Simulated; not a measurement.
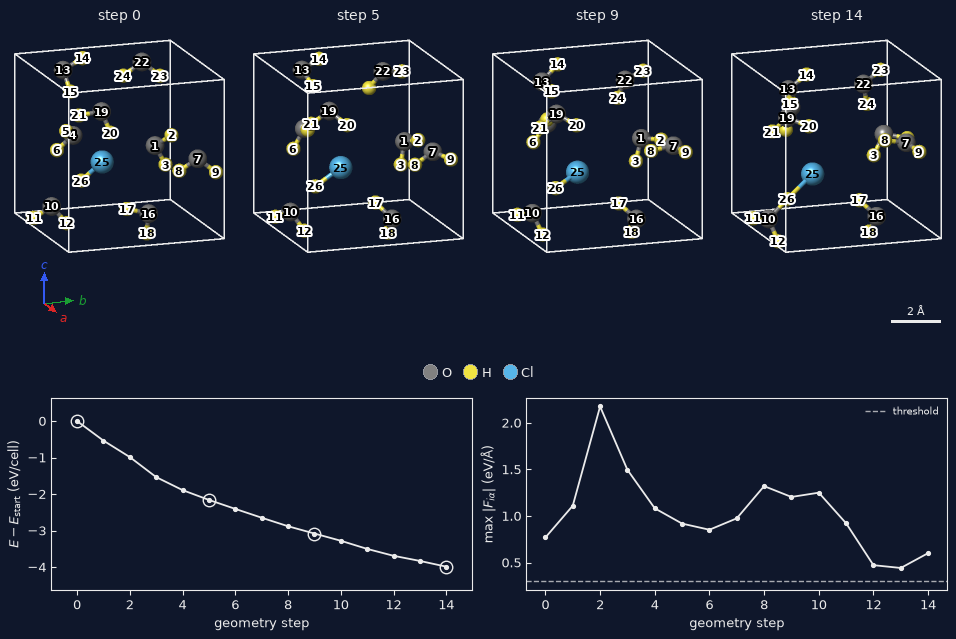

Frames of a relaxation of an amorphous cell of composition H$_{17}$ClO$_{8}$, marked on the history of the run. A ball-and-stick model of the cell of the calculation, seen slightly off an axis.

The cell holds 8 H2O + 1 HCl. The run prepares the start of a later molecular dynamics calculation, from a guessed geometry.

These are results of DFT PBE, scalar-relativistic, plane waves, PAW, not measurements. (plane-wave cutoff 420 eV; k-point mesh 1 × 1 × 1; occupations fermi dirac; smearing width 0.05 eV; no spin polarisation; atoms relaxed in a fixed cell; force threshold 0.3 eV/Å; at most 15 steps)

**Describe the path.**

The relaxation stopped without meeting its thresholds, so the last structure isn't shown to be converged. It used up its limit of 15 steps. The atom that moves furthest is H24 (1.65 Å along [1 3 −3]). By element the largest moves are H 1.65 Å, O 1.35 Å, Cl 0.58 Å. The lattice vectors keep their values. Among the contacts that change: O10–H26 2.495 → 1.183 Å, Cl25–H26 1.280 → 1.635 Å, O10–H12 0.969 → 1.019 Å, O10–H11 0.969 → 1.014 Å. New bonds form: O10–H26 (2.49 → 1.18 Å). Among the angles between lasting bonds that change: H11–O10–H12 104.0° → 108.2°. After 14 geometry steps the energy has fallen by 3.988 eV per cell of the calculation. The largest force component goes from 0.77 to 0.6 eV/Å. From step 0 to 5: O and H atoms move most (0.62 Å), energy −2.160 eV per cell of the calculation. From step 5 to 9: H atoms move most (0.62 Å), energy −0.920 eV per cell of the calculation. From step 9 to 14: H6 moves most (0.76 Å), energy −0.908 eV per cell of the calculation.

```
step  E − E(0), meV/atom  largest force component, eV/Å
   0                0.00                         0.7696
   1              -20.58                         1.1104
   2              -37.92                         2.1756
   3              -59.02                         1.4957
   4              -72.72                         1.0826
   5              -83.07                         0.9185
   6              -92.53                         0.8526
   7             -101.81                         0.9749
   8             -110.80                         1.3209
   9             -118.47                         1.2046
  10             -126.08                         1.2505
  11             -134.68                         0.9220
  12             -141.93                         0.4724
  13             -147.34                         0.4424
  14             -153.39                         0.6016
```

Limits of the set-up: the program's low-accuracy preset was used; the periodic images lie only 6.8 Å apart, so the values are limited by the cell's size.

The PBE relaxation behind this (26 atoms in its input) lasted 32 s of wall time on one thread of Arm Neoverse V1, with a peak memory of 0.36 GiB. The command was `dft run input.yaml --threads 1 --pin off --max-ram 3072MiB --backend cpu --events-out ev --progress --plain --runs-dir out`. The host was shared, so the time is rough. The program was a development build.
